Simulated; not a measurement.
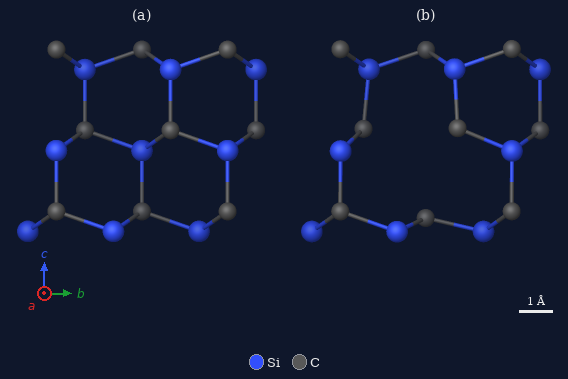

Left: perfect SiC. Right: the same region with one point defect, after relaxing the atoms in a supercell of 96 sites. The picture is a ball-and-stick view of the atoms within 4.6 Å of one point, in a slice 3.4 Å thick across the line of sight, seen along the a axis.

Theory: DFT, HSE06, PAW, plane waves. Set-up: plane-wave cutoff 420 eV; k-point mesh 1 × 1 × 1; mesh shifted by (0.25, 0.25, 0.25); collinear spin. Fermi-Dirac smearing of 0.01 eV. The axes drawn are those of the host's conventional cell.

> What kind of defect was made?

A silicon atom is taken out (a vacancy).

The charge state of the cell is 0.

> What does the relaxation do around it?

Around the empty Si site the host had 4 C at 1.89 Å; after relaxation the nearest atoms are 4 C at 2.06 to 2.10 Å. Of the host's atoms, a carbon atom moves furthest from its site, by 0.22 Å.

Run time: the HSE06 relaxation behind this (95 atoms in its input) took 70 s of wall time on one NVIDIA GB300 GPU, with 8 threads of Arm Neoverse V2. The machine was shared, so the time is rough. The program was a development build.
